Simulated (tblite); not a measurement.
```xyz
38
charge 0, multiplicity 1
C    -1.9237   -2.2144   -1.2467
Si   -1.9321   -1.0505    0.2691
C    -3.4607   -1.4144    1.3472
Se   -0.1458   -1.6304    1.6765
Si    1.7769   -1.2070    0.3967
C     3.1884   -1.5827    1.6206
C     1.8408   -2.4593   -1.0448
Si    1.8895    1.0345   -0.3308
C     3.3763    1.2887   -1.4952
C     2.0116    2.2705    1.1213
Se    0.0650    1.6287   -1.6798
Si   -1.8177    1.2261   -0.3361
C    -3.2642    1.7221   -1.4729
C    -1.7579    2.3994    1.1704
H    -1.2640   -1.8358   -2.0220
H    -1.5924   -3.2143   -0.9814
H    -2.9192   -2.2934   -1.6723
H    -3.4941   -2.4628    1.6286
H    -3.4345   -0.8319    2.2631
H    -4.3793   -1.1769    0.8199
H     3.1240   -2.6047    1.9819
H     3.1357   -0.9285    2.4854
H     4.1596   -1.4502    1.1542
H     1.5533   -3.4560   -0.7219
H     2.8450   -2.5160   -1.4533
H     1.1741   -2.1638   -1.8488
H     4.3128    1.0748   -0.9898
H     3.3036    0.6397   -2.3622
H     3.4130    2.3122   -1.8565
H     1.3309    1.9998    1.9225
H     1.7740    3.2825    0.8060
H     3.0168    2.2758    1.5312
H    -3.2777    1.1097   -2.3691
H    -4.2179    1.6054   -0.9681
H    -3.1732    2.7574   -1.7880
H    -1.1392    1.9843    1.9603
H    -1.3550    3.3724    0.9043
H    -2.7531    2.5495    1.5769
```

Describe the molecule in this file.

It has 38 atoms: 8 carbon, 24 hydrogen, 2 selenium and 4 silicon (C₈H₂₄Se₂Si₄). SMILES: `C[Si]1(C)[Se][Si](C)(C)[Si](C)(C)[Se][Si]1(C)C`. Independent rings (smallest set): 1 of 6 members.

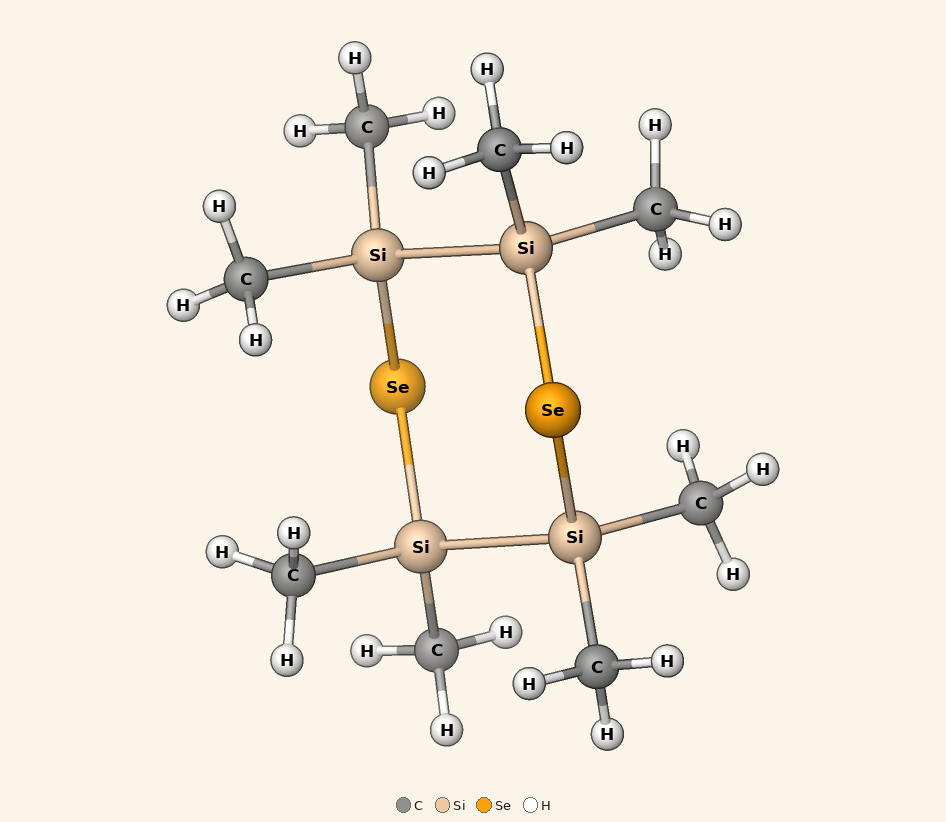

Source: calculation with tblite.

Timing: the GFN2-xTB harmonic vibrations run behind this (38 atoms in its input) took 17 s (wall time) on 2 threads of Intel Xeon Platinum 8259CL, with a peak memory of 0.19 GiB. The host was shared with other jobs, which can slow a run.
